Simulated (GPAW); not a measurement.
# A GW chain in GPAW: AlAs (honeycomb monolayer), part 2 of 2

How does a plane-wave GW calculation on AlAs (honeycomb monolayer) run from the first input to the gap?

GPAW 26.7.0; PBE and many-body steps on it, plane waves. Known limits of the many-body steps: not at the basis limit; no spin-orbit coupling.

So far. Step 3 (Ground state): The gap is indirect, with the least direct gap 0.47 eV higher. Step 4 (Empty states on the mesh, 9×9×1 mesh, 380 bands): On this mesh the gap is 1.676 eV.

## Step 5: Screening and self-energy, 9×9×1 mesh, 172 bands, screening to 60 eV

Now the one-shot GW correction: screening in the RPA, then the self-energy of the levels asked for.

This step: G0W0 on PBE, plane waves, PAW.

Input file run.py:

```python
import json
import numpy as np
from gpaw.mpi import world
from gpaw.response.g0w0 import G0W0

gw = G0W0('full.gpw',
    filename='gw',
    kpts=[0, 6],
    bands=(2, 6),
    ecut=60,
    nbands=172,
    truncation='2D',
    integrate_gamma='sphere',
    q0_correction=True,
    frequencies={'type': 'nonlinear', 'domega0': 0.15, 'omega2': 15.0},
    eta=0.1,
    nblocksmax=True)
gw.calculate()
res = {mode: {k: v for k, v in r.items() if k != 'sigma_eskwn'}
       for mode, r in gw.all_results.items()}

if world.rank == 0:
    with open('result.json', 'w') as f:
        json.dump(res, f, default=lambda x: x.tolist())
```

Run with:

```console
$ mpirun -n 4 gpaw python run.py
```

Numbers of over 12 decimals in the logs are rounded to 6 here.

Output:

```text
Using integrator: PointIntegrator
NonLinearFrequencyDescriptor(from 0.000 to 72.497 eV, 162 points)
Nonperiodic BCs:  [False False  True]
Using integrator: PointIntegrator
NonLinearFrequencyDescriptor(from 0.000 to 72.497 eV, 162 points)
Nonperiodic BCs:  [False False  True]
Applying analytical 2D correction to W:
    Evaluating Gamma point contribution to W on a 13x13x1 grid
  ___  _ _ _
 |   || | | |
 | | || | | |
 |__ ||_____|
 |___|

BZ k-points: Symmetries present (total): 6

  [... matrices ...]
81 k-points: 9 x 9 x 1 Monkhorst-Pack grid
12 k-points in the irreducible part of the Brillouin zone
       k-points in crystal coordinates                weights
   0:     0.00000000    0.00000000    0.00000000          1/81
   1:     0.11111111    0.00000000    0.00000000          6/81
   2:     0.22222222   -0.11111111    0.00000000          6/81
   3:     0.22222222    0.00000000    0.00000000          6/81
   4:     0.33333333   -0.11111111    0.00000000         12/81
   5:     0.33333333    0.00000000    0.00000000          6/81
   6:     0.33333333    0.33333333    0.00000000          2/81
   7:     0.44444444   -0.22222222    0.00000000          6/81
   8:     0.44444444   -0.11111111    0.00000000         12/81
   9:     0.44444444    0.00000000    0.00000000          6/81
          ...
  11:     0.44444444    0.44444444    0.00000000          6/81

Distributing spins, k-points and bands (1 x 2 x 4) over 1 process
Number of blocks: 4

Quasi particle states:
k-points (IBZ indices): [0, 6]
Band range: (2, 6)
  [... matrices ...]
Computational parameters:
Plane wave cut-off: 60 eV
Number of bands: 172
Coulomb cutoff: 2D
Broadening: 0.1 eV

fxc modes: GW
Kernel: RPA
Using full-frequency real axis integration
Summing all q:

Calculating screened Coulomb potential
2D Coulomb truncation
NonLinearFrequencyDescriptor(from 0.000 to 72.497 eV, 162 points)
Removing empty qpoint cache files...

Calculating chi0 body with:
    Ground state adapter containing:
    Number of spins: 1
    Number of kpoints: 81
    Number of irreducible kpoints: 12
    Number of completely occupied states: 4
    Number of partially occupied states: 4
    Occupied states memory: 1.3671875 M / cpu

    Linear response parametrization:
    q_c: [0.0, 0.0, 0.0]
    Number of frequency points: 162
    Planewave cutoff: 60.0
    Number of bands: 172
    Number of planewaves: 189
    Broadening (eta): 0.1
    comm.size: 4
    kncomm.size: 1
    blockcomm.size: 4

    Memory estimate of potentially large arrays:
        chi0_wGG: 22.074898 M / cpu
Integrating chi0 body.

Symmetries of q_c:
    Direct symmetries (Uq -> q): 6
    Indirect symmetries (TUq -> q): 6
In total 12 allowed symmetries.

  [... matrices ...]
12 groups of equivalent kpoints. 85.185185% reduction.

Integral kind: spectral function
Integrating chi0 head and wings.

Symmetries of q_c:
    Direct symmetries (Uq -> q): 6
    Indirect symmetries (TUq -> q): 6
In total 12 allowed symmetries.

  [... matrices ...]
12 groups of equivalent kpoints. 85.185185% reduction.

Integral kind: spectral function wings

Calculating chi0 body with:
    Ground state adapter containing:
    Number of spins: 1
    Number of kpoints: 81
    Number of irreducible kpoints: 12
    Number of completely occupied states: 4
    Number of partially occupied states: 4
    Occupied states memory: 1.3671875 M / cpu

[... the further q-points ...]

Results:
f:      Occupation numbers
eps:     KS-eigenvalues [eV]
vxc:     KS vxc [eV]
exx:     Exact exchange [eV]
sigma:   Self-energies [eV]
dsigma:  Self-energy derivatives
Z:       Renormalization factors
qp:      QP-energies [eV]

k-point 0 (0): (0.000, 0.000, 0.000)                GW
band       f     eps     vxc     exx   sigma  dsigma       Z      qp
                                                                   GW
   2   1.000  -3.131 -13.840 -15.801   1.072  -0.364   0.733  -3.783
   3   1.000  -3.131 -13.840 -15.801   1.072  -0.364   0.733  -3.783
   4   0.000  -0.883 -11.792  -8.094  -2.616  -0.334   0.749  -0.072
   5   0.000   1.177  -5.917  -3.148  -2.239  -0.276   0.784   1.593

k-point 1 (6): (0.333, 0.333, 0.000)                GW
band       f     eps     vxc     exx   sigma  dsigma       Z      qp
                                                                   GW
   2   1.000  -5.749 -11.686 -14.852   2.002  -0.510   0.662  -6.519
   3   1.000  -2.559 -11.880 -13.792   0.905  -0.388   0.721  -3.285
   4   0.000  -0.410  -8.866  -5.244  -2.905  -0.379   0.725   0.110
   5   0.000   2.479  -6.892  -3.212  -3.097  -0.354   0.739   2.911
```

Wall time 1.8 min (4 MPI ranks of Arm Neoverse V1, shared host); peak memory 1.6 GiB.

Numbers from this step:

- G0W0 gap on the points computed: 3.213 eV
- least direct G0W0 gap on the computed points: 3.395 eV
- Z at the valence top: 0.7206
- Z at the conduction bottom: 0.7494
- starting gap on the mesh: 1.676 eV
- k of the valence top: 0.3333, 0.3333, 0
- k of the conduction bottom: 0, 0, 0

The gap on the mesh goes from 1.68 eV to 3.21 eV, a correction of +1.54 eV.

Limits: finite bands, cutoff and mesh; no spin-orbit coupling. v1 is the top filled band, c1 the lowest empty one. The levels before and after the correction (eV, zero at the valence-band top of each column):

```csv
,conduction bottom,valence top
Kohn-Sham,1.68,0.00
G0W0,3.21,0.00
```

```csv
,level,energy (eV)
Kohn-Sham,Γ v2-v1,-0.572
Kohn-Sham,Γ c1,1.676
Kohn-Sham,Γ c2,3.737
Kohn-Sham,(0.333 0.333 0) v2,-3.189
Kohn-Sham,(0.333 0.333 0) v1,0.000
Kohn-Sham,(0.333 0.333 0) c1,2.149
Kohn-Sham,(0.333 0.333 0) c2,5.038
G0W0,Γ v2-v1,-0.498
G0W0,Γ c1,3.213
G0W0,Γ c2,4.878
G0W0,(0.333 0.333 0) v2,-3.234
G0W0,(0.333 0.333 0) v1,0.000
G0W0,(0.333 0.333 0) c1,3.395
G0W0,(0.333 0.333 0) c2,6.196
```

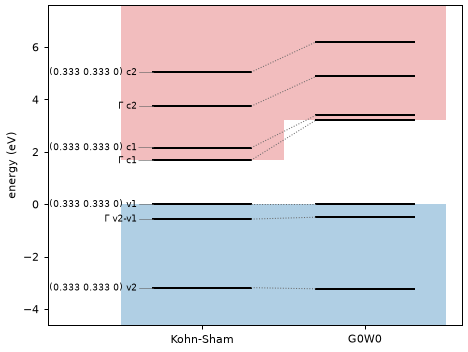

Levels before and after the correction. Shaded: valence and conduction bands.

## Step 6: Where the time went

Times are wall times on 4 MPI ranks of Arm Neoverse V1, shared host, good to a factor of about two.

```csv
step,time,share,memory (GiB)
relaxation,19 s,8 %,0.9
ground state,4.8 s,2 %,0.68
empty states on the mesh,2 min,47 %,4.7
screening and self-energy,1.8 min,43 %,1.6
```

## Step 7: Summary of results

- PBE gap: 1.68 eV, indirect
- G0W0 gap on the mesh: 3.21 eV
- GW settings: 9×9×1 mesh, 172 bands, screening to 60 eV, full frequency, Hilbert transform
- known limits: not at the basis limit; no spin-orbit coupling

What this shows: G0W0 moves the gap on the mesh from 1.68 eV to 3.21 eV (+1.54 eV), with Z of 0.72 and 0.75 at the edges. Only 2 of the mesh's irreducible points were corrected, so a valley elsewhere could overtake. Bands and cutoff are finite, so the gap is not at the basis limit. The miss can reach some tenths of an eV and take either sign; the mesh is an error of its own. These stock PAW sets were not made for GW; the filled d or f shell of As lies in the frozen core, which bears on start and correction. In the G0W0 run levels were corrected at 2 k points alone, so a gap called «on the mesh» is the least over those, and an edge elsewhere would be missed. The many-body steps are scalar-relativistic: spin-orbit coupling is not in them.

[Paths, hosts, dates, memory and timing lines, banners, echoed tables and standing remarks are left out of the program output.]

[Logs are printed without paths, hosts, clocks, repeated set-up lines and the standing remarks that a program may print on its own settings, such as how far it seeks lower states.]

[Runs of the session that timed out or met a known fault of the program may be left out.]

[Hosts, paths, dates, database ids (printed as entryN), source tags and the programs' standing remarks are cut or masked in the printed files.]
